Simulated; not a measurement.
# Run report: NbN, geometry relaxation (part 1 of 2)

- system: NbN (slab, 4 atoms in the cell)
- method: DFT PBE+D3(BJ), scalar-relativistic, plane waves, PAW, PAW set soft_1, spin-polarised

The input holds or restrains some coordinates. Forces given for the steps count only the free coordinates. Figures and captions count atoms from 1; the log counts them from 0 in places.

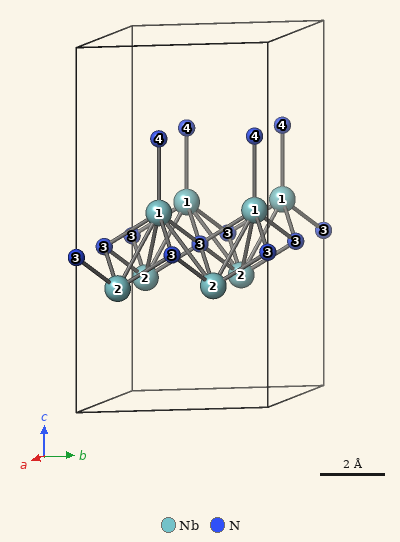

Fig. 1: The input geometry (ball-and-stick view of the 2 × 2 repeat of the cell, with the vacuum cut short, seen slightly off an axis; atoms are numbered from 1 in the order of the input). An atom can appear more than once, as a periodic image.

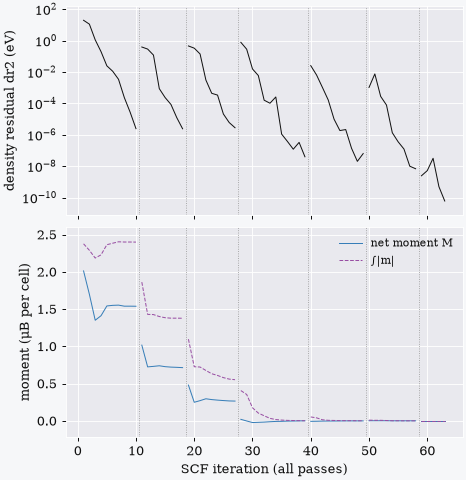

Fig. 2: Convergence of the self-consistent field: density residual dr2 and magnetic moment against the SCF iteration. The dotted lines part the SCF passes of the relaxation: geometry steps, rejected trials and re-solves on a re-selected basis. The 7 passes take 5 to 12 iterations each, 63 in all. The net moment goes from 2.0 to 0.0 μB per cell, and ∫|m| falls to zero.

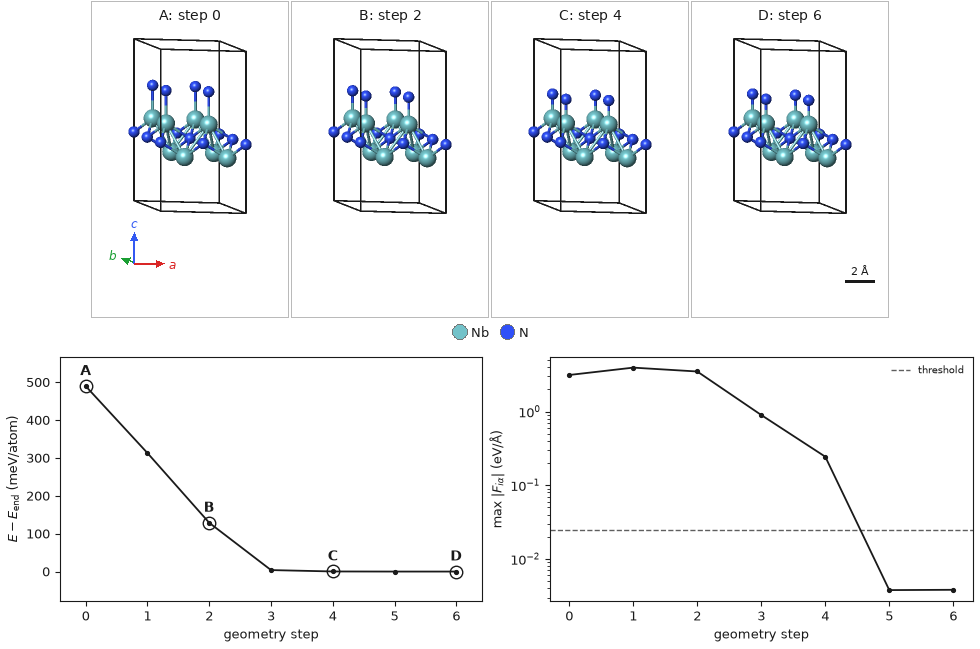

Fig. 3: Frames of the restrained relaxation (ball-and-stick view of the 2 × 2 repeat of the cell, with the vacuum cut short, seen slightly off an axis) above the curves, on which the letters mark them (the first geometry is step 0 here and step 1 in the log).

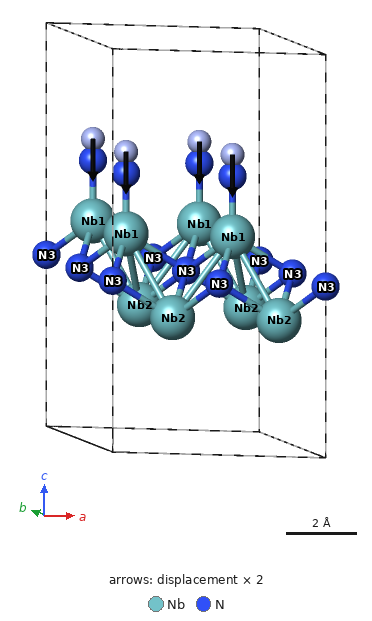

Fig. 4: Start (faint) and end (solid) with the displacements as black arrows, magnified 2 times (ball-and-stick view of the 2 × 2 repeat of the cell, with the vacuum cut short, seen slightly off an axis). After 6 geometry steps the energy has fallen by 490 meV per atom. Largest force component: 3.1 eV/Å at the start, 0.0038 eV/Å at the end. The atom that moves furthest is N4 (0.62 Å). Nb stays in place. The lattice vectors keep their values. Among the contacts that change: Nb1–N4 2.360 → 1.741 Å. (Atoms are counted from 1 in the order of the input.)

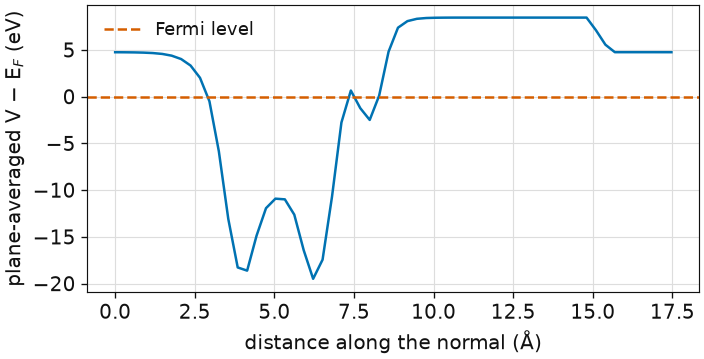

Fig. 5: Plane average of the electrostatic potential energy of an electron across the cell, from the Fermi level. The vacuum level lies 8.45 eV above the Fermi level on the upper side and 4.75 eV on the lower.

The input that produced these results follows, with the program's output.

**The input**
```yaml
crystal:
  lattice:
    - [3.1149508386, 0.0, 0.0]
    - [-1.5574754193, 2.6976265578, 0.0]
    - [0.0, 0.0, 17.7644701029]
  atoms:
    - { symbol: Nb, position: [0.3333333333, 0.6666666667, 0.3526404146] }
    - { symbol: Nb, position: [0.6666666667, 0.3333333333, 0.2251685514] }
    - { symbol: "N", position: [0.0, 0.0, 0.288904483] }
    - { symbol: "N", position: [0.3333333333, 0.6666666667, 0.48548986], spin: 3.0 }
basis:
  ecutwfc: 420
kpoints:
  mp_grid: { grid: [9, 9, 1] }
hamiltonian:
  xc: pbe
  pseudopotentials: { kind: paw, paw: { folder: soft_1 } }
  dispersion: d3bj
scf:
  occupations: { method: gaussian, width: 0.1 }
output:
  forces: true
  eigenvalues: true
  populations: true
magnetization:
  spin_polarized: true
relax:
  adjacent_minimum: "off"
  f_tol: 0.025
  max_steps: 16
  constraints: [{ sites: [0, 1, 2] }, { sites: [3], fix: xy }]
efield:
  axis: 3
  dipole_correction: true
  ramp_width: 0.04
```

Command:
```bash
dft run input.yaml --threads 1 --pin off --max-ram 3072MiB --backend cpu --events-out ev --progress --plain --runs-dir out
```

**What the program printed**
```
Engine: dft, aarch64-unknown-linux-gnu
Pseudopotentials: kind: paw
Pseudopotential: Nb, paw, valence charge 13, recommended cutoff 420 eV (normal), [file]
Pseudopotential: N, paw, valence charge 5, recommended cutoff 420 eV (normal), [file]
Functional definition: PBE
  parameter kappa = 0.804
  parameter beta = 0.06672455060314922
  exchange = pbe_x(kappa = kappa, mu = beta*pi^2/3)
  correlation = pbe_c(beta = beta)
Crystal: 4 atoms, lattice volume = 149.274 Å³
Basis set: ecut = 420 eV, 2891 PW (Γ), exchange–correlation on 48×48×240 points (8 copies of the dense FFT grid, shifted against one another)
Bands: 24, of which v1, the nominal top of the filled ones, is band 18 counted from 1 (17 counted from 0)
Symmetry: 6 space group operations
k-points: 12 of 81 (time reversal used)
Non-local potential: Nb, projectors of the file, l = 0: 3, l = 1: 2, l = 2: 2, l = 3: 1
Non-local potential: N, projectors of the file, l = 0: 2, l = 1: 2, l = 2: 1
PAW form: soft (Blöchl's): semilocal exchange-correlation on the pseudo side does not see the compensation charge
PAW one-centre angular grid: Nb, 590 points (default); XC on 64 Gauss nodes
PAW one-centre angular grid: N, 110 points (default); XC on 64 Gauss nodes
Initial density: superposition of atomic densities (neutral atoms: chi_scale 0, normalization atom)
Starting moments: Σ|m| = 3 μB on 1 of 4 sites
Initial wavefunctions: pseudopotential atomic-orbital guess
Functional: x = pbe(κ = 0.804, μ = 0.2195149727645171), c = pbe(β = 0.06672455060314922)
SCF iter   1: F=—  HF=-9873.696213 eV  |F-HF|=—  |Δ(HF+E_count)|=         —  Δρ=4.83e-2 (↑4.40e-2 ↓4.83e-2)  dr2=1.96e1  dr2_m=2.42e-1  M=2.012 μB ∫|m|=2.376 μB  β_m=0.91  ethr=3.10e-3  p=0.000 e·Å  D=1.08e-7 V/Å  ΔV_dip=-0.00 eV  dr2_dipole=1.21e0  V_vac-E_F(+/−)=5.93/5.93 eV  ⟨swp⟩=7.6  Hψ=3101  notcnv=0
Mixer restart at iter 1: flushing history
efield: sawtooth ramp at fractional position 0.8353 (placed from the atoms, in the widest stretch of the axis that holds none; the zero of the levels goes with the place), width 0.0400; the density the first Hamiltonian is built on has a dipole p = 0.000 e·Å; the dipole correction subtracts the counter field D = 1.08e-7 V/Å, which shifts the + side's vacuum level by -0.00 eV against the − side's; the planar-averaged density in the ramp window peaks in size at 1.1e-6 e/Å³
preconditioner: auto → LDOS  [metal: Δε(μ)=0.017 eV  Ē_g=8.982 eV  σ=0.100 eV  W_gap=0.10  n_scr=12 (ndim 8)  ℏωp=13.6 eV  f_vac=0.541  D(μ)=5.40/eV (n_scr^D=44)]
spin=Collinear: LDOS preconditioning applied to the charge; magnetization (m = ρ↑ − ρ↓) channel mixes plain (no charge-response kernel on spin).
SCF iter   2: F=—  HF=-9871.693320 eV  |F-HF|=—  |Δ(HF+E_count)|=    2.00e0  Δρ=3.38e-2 (↑3.03e-2 ↓3.38e-2)  dr2=1.11e1  dr2_m=8.32e-2  M=1.698 μB ∫|m|=2.289 μB  β_m=0.61  ethr=3.10e-3  p=-0.014 e·Å  D=-1.75e-2 V/Å  ΔV_dip=0.31 eV  dr2_dipole=1.80e0  V_vac-E_F(+/−)=6.04/5.73 eV  ⟨swp⟩=2.6  Hψ=1145  notcnv=0  defer=24
density mixer auto → msr1: a metal under ldos (density of states about μ 1.74 of a free-electron gas's, 12 screened modes)
SCF iter   3: F=—  HF=-9869.787131 eV  |F-HF|=—  |Δ(HF+E_count)|=    1.91e0  Δρ=8.63e-3 (↑8.63e-3 ↓7.22e-3)  dr2=1.11e0  dr2_m=2.05e-2  M=1.350 μB ∫|m|=2.185 μB  β_m=0.75  ethr=3.10e-3  p=-0.079 e·Å  D=-9.54e-2 V/Å  ΔV_dip=1.69 eV  dr2_dipole=6.16e-1  V_vac-E_F(+/−)=6.86/5.17 eV  ⟨swp⟩=3.9  Hψ=1419  notcnv=0  defer=24
SCF iter   4: F=—  HF=-9869.898404 eV  |F-HF|=—  |Δ(HF+E_count)|=   1.11e-1  Δρ=5.16e-3 (↑5.16e-3 ↓2.50e-3)  dr2=1.96e-1  dr2_m=8.30e-3  M=1.411 μB ∫|m|=2.228 μB  β_m=0.68  ethr=3.09e-3  p=-0.126 e·Å  D=-1.53e-1 V/Å  ΔV_dip=2.71 eV  dr2_dipole=4.09e-2  V_vac-E_F(+/−)=7.49/4.78 eV  ⟨swp⟩=2.2  Hψ=960  notcnv=0  defer=24
SCF iter   5: F=—  HF=-9869.914694 eV  |F-HF|=—  |Δ(HF+E_count)|=         —  Δρ=4.23e-3 (↑4.23e-3 ↓4.03e-3)  dr2=2.45e-2  dr2_m=1.88e-2  M=1.542 μB ∫|m|=2.364 μB  β_m=0.68  ethr=5.46e-4  p=-0.134 e·Å  D=-1.62e-1 V/Å  ΔV_dip=2.88 eV  dr2_dipole=1.98e-5  V_vac-E_F(+/−)=7.63/4.75 eV  ⟨swp⟩=2.1  Hψ=830  notcnv=0  defer=24
SCF iter   6: F=—  HF=-9869.910475 eV  |F-HF|=—  |Δ(HF+E_count)|=   4.22e-3  Δρ=2.46e-3 (↑1.55e-3 ↓2.46e-3)  dr2=1.11e-2  dr2_m=4.61e-3  M=1.550 μB ∫|m|=2.384 μB  β_m=0.84  ethr=6.80e-5  p=-0.135 e·Å  D=-1.64e-1 V/Å  ΔV_dip=2.91 eV  dr2_dipole=1.53e-3  V_vac-E_F(+/−)=7.66/4.75 eV  ⟨swp⟩=2.2  Hψ=822  notcnv=0  defer=24
SCF iter   7: F=—  HF=-9869.910790 eV  |F-HF|=—  |Δ(HF+E_count)|=   3.15e-4  Δρ=7.50e-4 (↑4.80e-4 ↓7.50e-4)  dr2=3.41e-3  dr2_m=3.51e-4  M=1.553 μB ∫|m|=2.403 μB  β_m=0.87  ethr=3.08e-5  p=-0.137 e·Å  D=-1.66e-1 V/Å  ΔV_dip=2.95 eV  dr2_dipole=1.09e-3  V_vac-E_F(+/−)=7.70/4.75 eV  ⟨swp⟩=2.4  Hψ=760  notcnv=0  defer=24
SCF iter   8: F=—  HF=-9869.910890 eV  |F-HF|=—  |Δ(HF+E_count)|=   1.00e-4  Δρ=2.40e-4 (↑2.40e-4 ↓1.75e-4)  dr2=2.32e-4  dr2_m=2.99e-5  M=1.539 μB ∫|m|=2.400 μB  β_m=0.84  ethr=9.46e-6  p=-0.137 e·Å  D=-1.66e-1 V/Å  ΔV_dip=2.94 eV  dr2_dipole=7.15e-5  V_vac-E_F(+/−)=7.69/4.75 eV  ⟨swp⟩=2.0  Hψ=858  notcnv=0  defer=24
SCF iter   9: F=—  HF=-9869.910869 eV  |F-HF|=—  |Δ(HF+E_count)|=   2.14e-5  Δρ=7.53e-5 (↑6.69e-5 ↓7.53e-5)  dr2=2.70e-5  dr2_m=4.14e-6  M=1.539 μB ∫|m|=2.400 μB  β_m=0.90  ethr=6.44e-7  p=-0.137 e·Å  D=-1.66e-1 V/Å  ΔV_dip=2.94 eV  dr2_dipole=6.56e-6  V_vac-E_F(+/−)=7.69/4.74 eV  ⟨swp⟩=2.6  Hψ=906  notcnv=0  defer=24
SCF iter  10: F=-9869.910875 eV  HF=-9869.910877 eV  |F-HF|=1.32e-6  |Δ(HF+E_count)|=   7.86e-6  Δρ=2.01e-5 (↑2.01e-5 ↓1.36e-5)  dr2=2.44e-6  dr2_m=8.78e-8  M=1.538 μB ∫|m|=2.399 μB  ethr=4.34e-8  p=-0.136 e·Å  D=-1.65e-1 V/Å  ΔV_dip=2.94 eV  dr2_dipole=1.16e-10  V_vac-E_F(+/−)=7.68/4.74 eV  ⟨swp⟩=10.6  Hψ=3400  notcnv=0
SCF 1 converged in 10 iterations: F = -9869.910875 eV  dr2 = 2.44e-6
  greatest PAW one-centre occupation: 0.998 electrons in one spin orbital (limit 2), on the Nb atom at site 0 (counted from 0), in its partial waves of l = 0
relax step   1: F+E_penalty+E_count = -9869.91087548 eV  Δ(F+E_penalty+E_count) = +0.000e0 eV  max|allowed force component| = 3.140e0 eV/Å  Δτ_max = 0.0000 Å  (10 SCF iters, dr2 threshold 1.56e-5 eV, accepted)
Initial density: handed on by an earlier stage of this run
Starting moments: Σ|m| = 3 μB on 1 of 4 sites; this step starts from the density that it was given
Initial wavefunctions: those handed on with the density
iter 1 solved again at ethr=1.04e-3 eV; its pass at ethr=3.10e-3 eV (dr2=3.76e-1 eV) is discarded
SCF iter   1: F=—  HF=-9870.486925 eV  |F-HF|=—  |Δ(HF+E_count)|=         —  Δρ=1.86e-2 (↑1.22e-2 ↓1.86e-2)  dr2=3.89e-1  dr2_m=2.41e-1  M=1.016 μB ∫|m|=1.862 μB  β_m=0.88  ethr=1.04e-3  p=-0.136 e·Å  D=-1.65e-1 V/Å  ΔV_dip=2.94 eV  dr2_dipole=1.05e-1  V_vac-E_F(+/−)=7.80/4.86 eV  ⟨swp⟩=1.5  Hψ=2311  notcnv=0  defer=25
efield: sawtooth ramp at fractional position 0.8353 (handed on by an earlier solve), width 0.0400; the density the first Hamiltonian is built on has a dipole p = -0.136 e·Å; the dipole correction subtracts the counter field D = -1.65e-1 V/Å, which shifts the + side's vacuum level by +2.94 eV against the − side's; the planar-averaged density in the ramp window peaks in size at 1.2e-5 e/Å³
preconditioner: auto → LDOS  [metal: Δε(μ)=0.033 eV  Ē_g=7.504 eV  σ=0.100 eV  W_gap=0.18  n_scr=12 (ndim 8)  ℏωp=13.6 eV  f_vac=0.559  D(μ)=3.90/eV (n_scr^D=12)]
spin=Collinear: LDOS preconditioning applied to the charge; magnetization (m = ρ↑ − ρ↓) channel mixes plain (no charge-response kernel on spin).
SCF iter   2: F=—  HF=-9870.783485 eV  |F-HF|=—  |Δ(HF+E_count)|=         —  Δρ=1.22e-2 (↑1.10e-2 ↓1.22e-2)  dr2=2.87e-1  dr2_m=1.18e-1  M=0.724 μB ∫|m|=1.429 μB  β_m=0.30  ethr=1.04e-3  p=-0.140 e·Å  D=-1.69e-1 V/Å  ΔV_dip=3.00 eV  dr2_dipole=9.33e-2  V_vac-E_F(+/−)=7.82/4.82 eV  ⟨swp⟩=2.4  Hψ=909  notcnv=0  defer=27
Mixer restart at iter 2: flushing history
density mixer auto → msr1: a metal under ldos (density of states about μ 1.76 of a free-electron gas's, 12 screened modes)
SCF iter   3: F=—  HF=-9870.692367 eV  |F-HF|=—  |Δ(HF+E_count)|=   9.11e-2  Δρ=8.17e-3 (↑7.69e-3 ↓8.17e-3)  dr2=1.19e-1  dr2_m=5.61e-2  M=0.731 μB ∫|m|=1.426 μB  β_m=0.61  ethr=7.97e-4  p=-0.147 e·Å  D=-1.79e-1 V/Å  ΔV_dip=3.17 eV  dr2_dipole=4.13e-2  V_vac-E_F(+/−)=7.96/4.79 eV  ⟨swp⟩=1.0  Hψ=672  notcnv=0  defer=27
SCF iter   4: F=—  HF=-9870.616331 eV  |F-HF|=—  |Δ(HF+E_count)|=   7.60e-2  Δρ=1.06e-3 (↑1.06e-3 ↓1.01e-3)  dr2=8.65e-4  dr2_m=1.14e-3  M=0.739 μB ∫|m|=1.400 μB  β_m=0.75  ethr=3.31e-4  p=-0.167 e·Å  D=-2.03e-1 V/Å  ΔV_dip=3.60 eV  dr2_dipole=3.70e-8  V_vac-E_F(+/−)=8.31/4.71 eV  ⟨swp⟩=2.0  Hψ=925  notcnv=0  defer=27
SCF iter   5: F=—  HF=-9870.617367 eV  |F-HF|=—  |Δ(HF+E_count)|=   1.04e-3  Δρ=5.11e-4 (↑3.21e-4 ↓5.11e-4)  dr2=2.34e-4  dr2_m=1.82e-4  M=0.727 μB ∫|m|=1.384 μB  β_m=0.79  ethr=2.40e-6  p=-0.168 e·Å  D=-2.04e-1 V/Å  ΔV_dip=3.62 eV  dr2_dipole=1.34e-5  V_vac-E_F(+/−)=8.31/4.70 eV  ⟨swp⟩=3.8  Hψ=1400  notcnv=0  defer=26
SCF iter   6: F=—  HF=-9870.617529 eV  |F-HF|=—  |Δ(HF+E_count)|=   1.62e-4  Δρ=2.07e-4 (↑2.07e-4 ↓1.80e-4)  dr2=8.55e-5  dr2_m=3.67e-5  M=0.721 μB ∫|m|=1.378 μB  β_m=0.80  ethr=6.49e-7  p=-0.169 e·Å  D=-2.05e-1 V/Å  ΔV_dip=3.64 eV  dr2_dipole=2.17e-6  V_vac-E_F(+/−)=8.32/4.68 eV  ⟨swp⟩=2.7  Hψ=946  notcnv=0  defer=26
iter 7 did not close the SCF: its close was put off for a magnetic moment that had not settled (scf_convergence_deferred on its scf_iter line)
SCF iter   7: F=-9870.617567 eV  HF=-9870.617565 eV  |F-HF|=1.89e-6  |Δ(HF+E_count)|=   3.55e-5  Δρ=9.07e-5 (↑7.30e-5 ↓9.07e-5)  dr2=1.23e-5  dr2_m=7.34e-6  M=0.718 μB ∫|m|=1.378 μB  β_m=0.88  ethr=2.38e-7  p=-0.169 e·Å  D=-2.05e-1 V/Å  ΔV_dip=3.65 eV  dr2_dipole=3.25e-7  V_vac-E_F(+/−)=8.32/4.68 eV  ⟨swp⟩=10.4  Hψ=3195  notcnv=0
SCF iter   8: F=-9870.617587 eV  HF=-9870.617587 eV  |F-HF|=5.14e-8  |Δ(HF+E_count)|=   2.18e-5  Δρ=2.91e-5 (↑2.91e-5 ↓2.67e-5)  dr2=2.40e-6  dr2_m=7.47e-7  M=0.714 μB ∫|m|=1.377 μB  ethr=3.42e-8  p=-0.170 e·Å  D=-2.06e-1 V/Å  ΔV_dip=3.65 eV  dr2_dipole=1.17e-9  V_vac-E_F(+/−)=8.32/4.67 eV  ⟨swp⟩=3.6  Hψ=2477  notcnv=0
SCF 2 converged in 8 iterations: F = -9870.617587 eV  dr2 = 2.40e-6
[... from here on the iterations of each SCF are left out, up to the last one ...]
relax step   2: F+E_penalty+E_count = -9870.61758654 eV  Δ(F+E_penalty+E_count) = -7.067e-1 eV  max|allowed force component| = 3.951e0 eV/Å  Δτ_max = 0.1950 Å  (8 SCF iters, dr2 threshold 1.00e-4 eV, accepted)
efield: sawtooth ramp at fractional position 0.8353 (handed on by an earlier solve), width 0.0400; the density the first Hamiltonian is built on has a dipole p = -0.170 e·Å; the dipole correction subtracts the counter field D = -2.06e-1 V/Å, which shifts the + side's vacuum level by +3.65 eV against the − side's; the planar-averaged density in the ramp window peaks in size at 1.0e-5 e/Å³
preconditioner: auto → LDOS  [metal: Δε(μ)=0.029 eV  Ē_g=7.662 eV  σ=0.100 eV  W_gap=0.16  n_scr=12 (ndim 8)  ℏωp=13.6 eV  f_vac=0.570  D(μ)=3.08/eV (n_scr^D=10)]
spin=Collinear: LDOS preconditioning applied to the charge; magnetization (m = ρ↑ − ρ↓) channel mixes plain (no charge-response kernel on spin).
density mixer auto → msr1: a metal under ldos (density of states about μ 1.72 of a free-electron gas's, 12 screened modes)
SCF 3 converged in 9 iterations: F = -9871.354307 eV  dr2 = 2.80e-6
```

Cost: a run of the PBE+D3(BJ) relaxation behind this (4 atoms in its input) took 91 s of wall time on one thread of Arm Neoverse V1, with a peak memory of 0.39 GiB. The host was shared, so the time is rough. The program was a development build.
